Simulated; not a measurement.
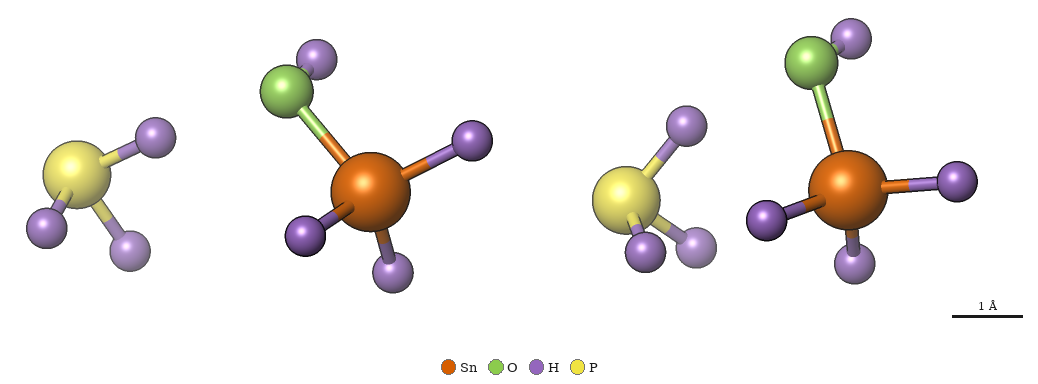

Two geometries of SnPH$_{7}$O, drawn at one scale. One is the start of a relaxation, the other its converged end. Style: ball-and-stick. Shown at a tilt.

Theory: RKS PBE/def2-SVP. (no spin polarisation; force threshold 0.03 eV/Å; at most 50 steps)

Q: Which of the two is the end point?

A: The left one is the relaxed one. The run was meant to prepare an end point of a later path (reaction) calculation, from a guessed geometry; whether the relaxed structure still is that end point isn't judged here. The energy falls by 0.139 eV in 18 accepted moves (20 points after the start). The largest force component goes from 0.97 to 0.015 eV/Å. The line search rejected the trial steps at points 4, 8 of the run, counted from 0. The forces were under the threshold at step 10 (counted from 0), but the run went on from there. An H atom moves most after the best rigid fit: 1.33 Å. By element the largest moves are H 1.33 Å, P 0.77 Å, Sn 0.68 Å, O 0.44 Å. Some distances before and after: O–Sn 1.986 → 2.026 Å, H–P 1.429 → 1.446 Å, H–Sn 1.739 → 1.733 Å. Among the angles between lasting bonds that change: O–Sn–H 111.9° → 109.6°, H–Sn–H 110.4° → 112.5°. Cost: 34 s on 2 threads of Arm Neoverse V1 (shared host), peak memory 0.13 GiB.

Limits of the set-up: the start holds two separate molecules, 2.2 Å apart at their closest, whose relative position is a soft coordinate and is computed without a dispersion correction.
